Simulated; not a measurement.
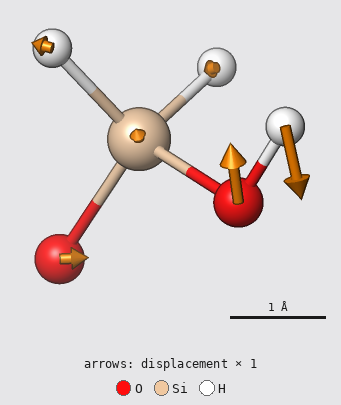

This is a relaxation of SiH$_{3}$O$_{2}$ (multiplicity 2) (coarse preliminary run). The starting structure is drawn; orange arrows show the displacements, at their true length. The two geometries are superimposed by the best rigid fit.

A ball-and-stick model, seen from a free direction.

The start comes from a force field.

The calculation used UKS PBE-D4/def2-SVP. (force threshold 0.03 eV/Å; at most 200 steps)

What happened in the run?

Answer. The largest move after the best rigid fit is that of an H atom, 0.82 Å. Largest moves by element: H 0.82 Å, O 0.70 Å, Si 0.16 Å. Among the contacts that change: H–O 1.021 → 0.974 Å, H–Si 1.490 → 1.533 Å, H–Si 1.471 → 1.500 Å, O–Si 1.675 → 1.652 Å. Bond angles that change, for instance: O–Si–H 111.8° → 94.2°, O–Si–O 107.6° → 119.6°, Si–O–H 104.9° → 116.0°. Among other motions, groups turn about O–Si by about 125°. Over 22 accepted moves (26 points after the start) the energy falls by 7.15 kcal/mol. Largest force component: 1.9 eV/Å at the start, 0.0084 eV/Å at the end. The line search rejected the trial steps at points 8, 10, 16, 19 of the run, counted from 0. The forces were under the threshold at step 4 (counted from 0), but the run went on from there. The run took roughly 70 core-seconds on a shared host.
